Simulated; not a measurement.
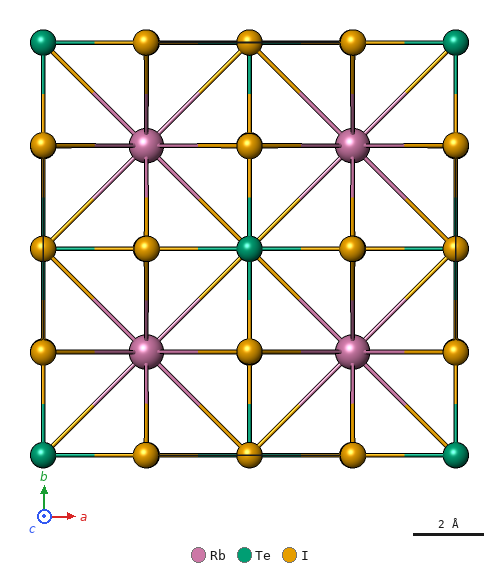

Starting structure of crystalline Rb₂TeI₆ (a generated structure, set up in Fm-3m). The picture is a ball-and-stick view of the conventional cell (4 times the calculation's cell), seen along the c axis. Lengths and directions refer to the drawn axes.

These are results of DFT, r2SCAN, plane waves, PAW, not measurements.

Input
```yaml
crystal:
  lattice:
    - [0.0, 5.9569411284, 5.9569411284]
    - [5.9569411284, 0.0, 5.9569411284]
    - [5.9569411284, 5.9569411284, 0.0]
  atoms:
    - { symbol: Rb, position: [0.25, 0.25, 0.25] }
    - { symbol: Rb, position: [0.75, 0.75, 0.75] }
    - { symbol: Te, position: [0.0, 0.0, 0.0] }
    - { symbol: I, position: [0.249007182, 0.750992818, 0.750992818] }
    - { symbol: I, position: [0.249007182, 0.750992818, 0.249007182] }
    - { symbol: I, position: [0.750992818, 0.249007182, 0.750992818] }
    - { symbol: I, position: [0.750992818, 0.249007182, 0.249007182] }
    - { symbol: I, position: [0.750992818, 0.750992818, 0.249007182] }
    - { symbol: I, position: [0.249007182, 0.249007182, 0.750992818] }
kpoints:
  mp_grid: { grid: [4, 4, 4] }
hamiltonian:
  xc: r2scan
scf:
  occupations: { method: fermi_dirac, width: 0.02 }
relax:
  f_tol: 0.005
  cell: {}
```

Run as
```bash
dft run input.yaml --threads 4 --pin off --max-ram 5529MiB --backend cpu --events-out ev --progress --plain --runs-dir out
```

> Predict the outcome.

The energy falls by 19.4 meV per cell of the calculation in 4 accepted moves (5 points after the start). The largest force component goes from 0.057 to 0.00044 eV/Å. Pressure: −0.46 GPa at the start and 0.00 GPa at the end. The SCF was repeated once at an unchanged geometry on a basis and grid sized afresh for the cell, which shifted the energy by 1.6 meV per cell of the calculation at most. The largest moves relative to the cell, 0.018 Å, are those of I4, I5, I6, I7, I8 and I9. I9 goes along +c. Rb and Te stay in place. Cell: a = b = c 11.914 → 11.770 Å (−1.2 %). Volume −3.6 %. Some distances before and after: Rb1–I4 4.212 → 4.161 Å, Te3–I4 2.967 → 2.949 Å. The space group stays Fm-3m (No. 225). The run took about 6 core-minutes on a shared host.

History of the run:

| step | E − E(0), meV/atom | largest force component, eV/Å | pressure, GPa | volume, Å³/atom | note |
| --- | --- | --- | --- | --- | --- |
| 0 | 0.00 | 0.0567 | -0.46 | 46.974 |  |
| 1 | -1.64 | 0.0250 | -0.24 | 46.167 |  |
| 2 | -2.33 | 0.0096 | 0.01 | 45.168 |  |
| 3 | -2.32 | 0.0100 | 0.01 | 45.308 |  |
| 4 | -2.33 | 0.0005 | 0.00 | 45.295 |  |
| 5 | -2.15 | 0.0004 | 0.00 | 45.295 | same geometry, new basis |

Final geometry:

```
Rb Te I
1.0
     0.00000    5.88511    5.88511
     5.88511    0.00000    5.88511
     5.88511    5.88511    0.00000
Rb Te I
2 1 6
Cartesian
  2.9426 2.9426 2.9426
  8.8277 8.8277 8.8277
  0.0000 0.0000 0.0000
  8.8209 5.8851 5.8851
  5.8851 2.9493 5.8851
  5.8851 8.8209 5.8851
  2.9493 5.8851 5.8851
  5.8851 5.8851 8.8209
  5.8851 5.8851 2.9493
```

The end point in the same view:

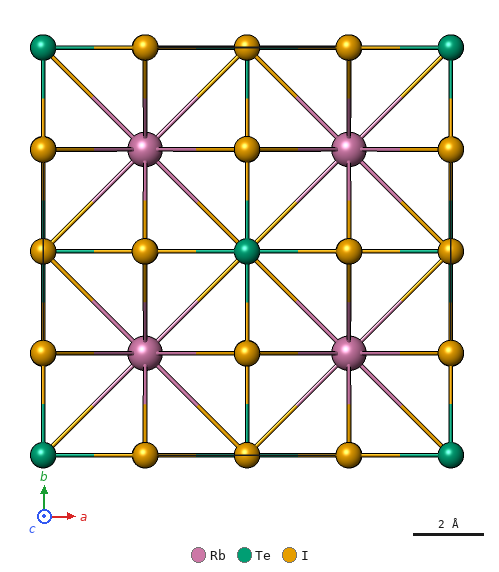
